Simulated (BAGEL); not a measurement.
# C2HCl2F (SMILES F/C(Cl)=C\Cl): B3LYP/6-31G(d) (density fitting with qzvpp-jkfit, spherical functions)

Aim: the energy change on altering one bond length of C2HCl2F at B3LYP/6-31G* (density fitting with qzvpp-jkfit, spherical functions), from 2 runs. 

Program for the calculation: BAGEL 1.2.2.

3 further runs of the same task are left out: 1 that didn't finish, 2 set aside as unsound or not needed.

**1. Starting point**

C2HCl2F has 6 atoms, charge 0, and is taken as a singlet. SMILES: `F/C(Cl)=C\Cl`. The shape is that of a GFN2-xTB optimisation.

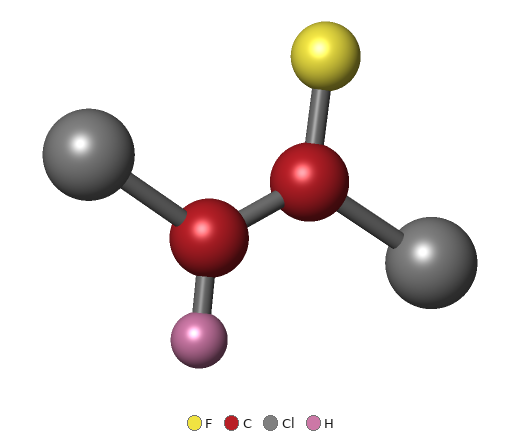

Viewed from a chosen angle; fluorine yellow, carbon red, chlorine grey, hydrogen pink.

**2. A single-point energy at B3LYP/6-31G(d) (density fitting with qzvpp-jkfit, spherical functions)**

Input file input.json:

```json
{ "bagel": [

{
  "title": "molecule",
  "basis": "6-31gs.json",
  "df_basis": "qzvpp-jkfit",
  "angstrom": true,
  "geometry": [
    { "atom": "F", "xyz": [    0.348850,   -1.453280,   -0.886360 ] },
    { "atom": "C", "xyz": [    0.270440,   -0.562230,    0.101120 ] },
    { "atom": "Cl", "xyz": [    0.956130,   -1.120330,    1.567750 ] },
    { "atom": "C", "xyz": [   -0.283340,    0.635940,   -0.041140 ] },
    { "atom": "Cl", "xyz": [   -0.962500,    1.168130,   -1.520210 ] },
    { "atom": "H", "xyz": [   -0.329590,    1.331780,    0.778840 ] }
  ]
},
{
  "title": "ks",
  "xc_func": "b3lyp",
  "charge": 0
},
{
  "title": "print",
  "file": "orbitals.molden",
  "orbitals": true
}

]}
```

The basis set 6-31G* is read from a file made from the Basis Set Exchange's data (not shown).

On the command line:

```
$ BAGEL_NUM_THREADS=1 BAGEL input.json > input.out
```

Log:

```text
* using 1 threads per process

  ===============================================================
  ===============================================================

  *** Geometry ***

  { "atom" : "F", "xyz" : [      0.659231,     -2.746301,     -1.674978 ] },
  { "atom" : "C", "xyz" : [      0.511058,     -1.062461,      0.191089 ] },
  { "atom" : "Cl", "xyz" : [      1.806824,     -2.117117,      2.962618 ] },
  { "atom" : "C", "xyz" : [     -0.535435,      1.201752,     -0.077743 ] },
  { "atom" : "Cl", "xyz" : [     -1.818861,      2.207446,     -2.872781 ] },
  { "atom" : "H", "xyz" : [     -0.622835,      2.516699,      1.471794 ] },

  Number of auxiliary basis functions:      501

  Since a DF basis is specified, we compute 2- and 3-index integrals:
    o Being stored without compression. Storage requirement is 0.026 GB

  Number of basis functions:       80
  Number of electrons      :       56

    * METHOD: MOLECULE                             0.21

  *** Kohn-Sham DFT ***

    * Removing 11023 points whose weight is below 1.00e-10
    * Grid points: 78413

  === Nuclear Repulsion ===
   258.4809881437

       - DIIS with orbital gradients will be used.

  === KS iteration (b3lyp / 6-31gs.json) ===
      0      -1073.98212478          0.12884478           0.29
      1      -1034.57688462          0.15906031           0.27
      2      -1022.75123598          0.19667471           0.28
      3      -1089.32959380          0.08752549           0.27
      4      -1088.23040180          0.09866120           0.27
      5      -1095.21663067          0.05926627           0.27
      6      -1095.94957442          0.04318536           0.26
      7      -1095.59168024          0.04592072           0.26
      8      -1096.94301191          0.00964302           0.27
      9      -1096.97628452          0.00521688           0.27
     10      -1096.99427877          0.00053218           0.27
     11      -1096.99449081          0.00017223           0.27
     12      -1096.99451066          0.00006471           0.27
     13      -1096.99451323          0.00001328           0.27
     14      -1096.99451336          0.00000465           0.26
     15      -1096.99451336          0.00000246           0.27
     16      -1096.99451337          0.00000057           0.27
     17      -1096.99451337          0.00000024           0.26
     18      -1096.99451337          0.00000008           0.26
     19      -1096.99451337          0.00000002           0.26
     20      -1096.99451337          0.00000001           0.27
    * SCF iteration converged.

    * Permanent dipole moment:
           (   -0.032677,    -0.226478,    -0.423288) a.u.

    * METHOD: KS                                   5.93

    * METHOD: PRINT                                0.01

  ===============================================================
```

Wall time 6.3 s (1 thread of Arm Neoverse V2, shared host); peak memory 0.34 GiB.

**3. The distorted shape, same level**

Input file input.json:

```json
{ "bagel": [

{
  "title": "molecule",
  "basis": "6-31gs.json",
  "df_basis": "qzvpp-jkfit",
  "angstrom": true,
  "geometry": [
    { "atom": "F", "xyz": [       0.625740,      -2.052365,      -0.815230 ] },
    { "atom": "C", "xyz": [       0.547330,      -1.161315,       0.172250 ] },
    { "atom": "Cl", "xyz": [       1.233020,      -1.719415,       1.638880 ] },
    { "atom": "C", "xyz": [      -0.283340,       0.635940,      -0.041140 ] },
    { "atom": "Cl", "xyz": [      -0.962500,       1.168130,      -1.520210 ] },
    { "atom": "H", "xyz": [      -0.329590,       1.331780,       0.778840 ] }
  ]
},

{
  "title": "ks",
  "xc_func": "b3lyp"
},

{
  "title": "print",
  "file": "orbitals.molden",
  "orbitals": true
}

]}
```

The basis set 6-31G* is read from a file made from the Basis Set Exchange's data (not shown).

On the command line:

```
$ BAGEL_NUM_THREADS=1 BAGEL input.json > input.out
```

Log:

```text
* using 1 threads per process

  ===============================================================
  ===============================================================

  *** Geometry ***

  { "atom" : "F", "xyz" : [      1.182477,     -3.878408,     -1.540561 ] },
  { "atom" : "C", "xyz" : [      1.034304,     -2.194567,      0.325505 ] },
  { "atom" : "Cl", "xyz" : [      2.330070,     -3.249223,      3.097034 ] },
  { "atom" : "C", "xyz" : [     -0.535435,      1.201752,     -0.077743 ] },
  { "atom" : "Cl", "xyz" : [     -1.818861,      2.207446,     -2.872781 ] },
  { "atom" : "H", "xyz" : [     -0.622835,      2.516699,      1.471794 ] },

  Number of auxiliary basis functions:      501

  Since a DF basis is specified, we compute 2- and 3-index integrals:
    o Being stored without compression. Storage requirement is 0.026 GB

  Number of basis functions:       80
  Number of electrons      :       56

    * METHOD: MOLECULE                             0.21

  *** Kohn-Sham DFT ***

    * Removing 9858 points whose weight is below 1.00e-10
    * Grid points: 79578

  === Nuclear Repulsion ===
   234.2275433738

       - DIIS with orbital gradients will be used.

  === KS iteration (b3lyp / 6-31gs.json) ===
      0      -1070.07134586          0.12048825           0.29
      1      -1021.18734063          0.13442041           0.27
      2      -1020.36962044          0.18060383           0.27
      3      -1079.80304735          0.10046976           0.27
      4      -1090.96043706          0.07676584           0.27
      5      -1092.25992065          0.06833050           0.28
      6      -1095.11831889          0.04869030           0.27
      7      -1078.72956713          0.12490272           0.28
      8      -1096.29682967          0.02958518           0.27
      9      -1096.28634167          0.03068975           0.27
     10      -1096.80183266          0.00624896           0.27
     11      -1096.82125066          0.00286189           0.28
     12      -1096.82550145          0.00159781           0.28
     13      -1096.82678464          0.00023377           0.28
     14      -1096.82674894          0.00034421           0.28
     15      -1096.82683537          0.00002254           0.28
     16      -1096.82683540          0.00002264           0.28
     17      -1096.82683569          0.00000404           0.28
     18      -1096.82683570          0.00000135           0.27
     19      -1096.82683570          0.00000031           0.27
     20      -1096.82683570          0.00000037           0.27
     21      -1096.82683570          0.00000012           0.28
     22      -1096.82683570          0.00000001           0.28
    * SCF iteration converged.

    * Permanent dipole moment:
           (   -0.072406,    -0.106890,    -0.386825) a.u.

    * METHOD: KS                                   6.65

    * METHOD: PRINT                                0.01

  ===============================================================
```

Wall time 7.2 s (1 thread of Arm Neoverse V2, shared host); peak memory 0.34 GiB.

**4. Outcome**

At B3LYP/6-31G* (density fitting with qzvpp-jkfit, spherical functions):

| quantity | value |
| --- | --- |
| first shape: total energy | -1096.99451 Eh |
| first shape: dipole moment | 1.22 D |
| first shape: HOMO energy | -7.01 eV |
| first shape: LUMO energy | -0.27 eV |
| first shape: HOMO–LUMO gap | 6.74 eV |
| distorted shape: total energy | -1096.82684 Eh |
| distorted shape: dipole moment | 1.04 D |
| distorted shape: HOMO energy | -5.40 eV |
| distorted shape: LUMO energy | -2.44 eV |
| distorted shape: HOMO–LUMO gap | 2.96 eV |
| energy change with the C2–C4 bond stretched from 1.328 to 1.991 Å | 4.563 eV |

With the C2–C4 bond stretched from 1.328 to 1.991 Å the energy rises by 4.56 eV (440 kJ/mol). The first shape isn't relaxed at this level, so the change isn't measured from a minimum. A restricted reference can't describe the breaking bond well at this length.
